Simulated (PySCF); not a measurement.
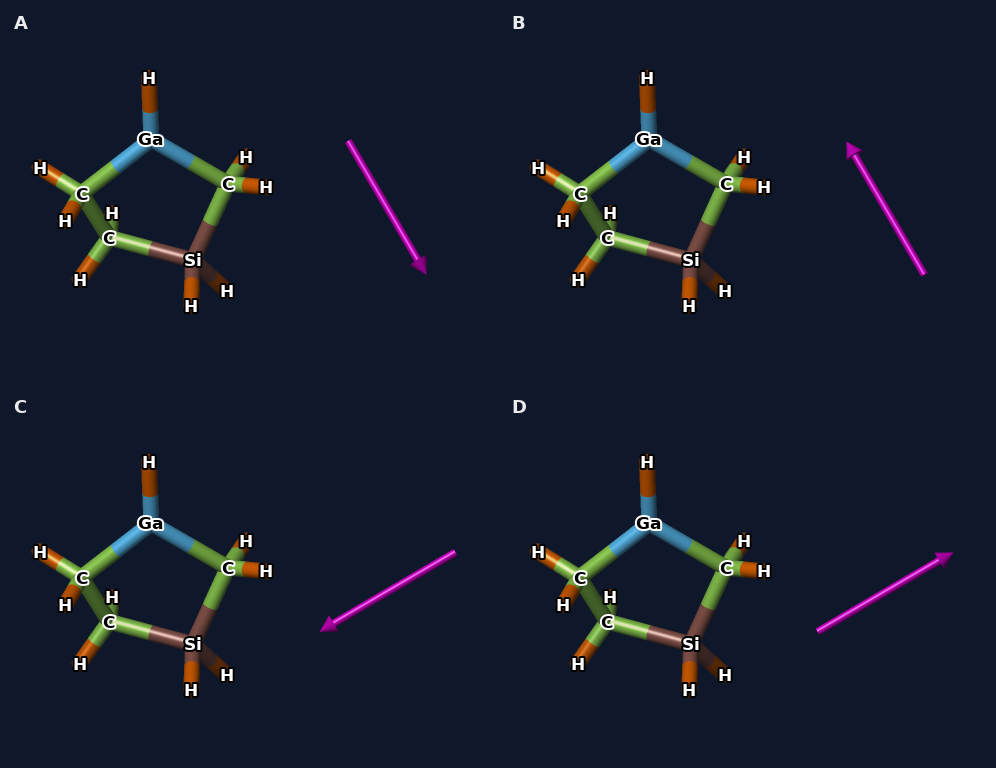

The same molecule four times, each with an arrow. The geometry was computed by an optimisation with PBE0-D3(BJ)/def2-SVP. No frequency run is at hand to confirm it as a minimum. Properties computed with KT2/pcSseg-1, gas phase (PySCF 2.14.0).

> Which arrow points along the dipole moment, from the negative to the positive end?

B. The dipole moment is 0.71 D.

Timing: the KT2/pcSseg-1 NMR shielding run behind this (14 atoms in its input) took 17 s on one thread of Intel Xeon 6975P-C, with a peak memory of 0.81 GiB. The host was shared with other jobs, which can slow a run.
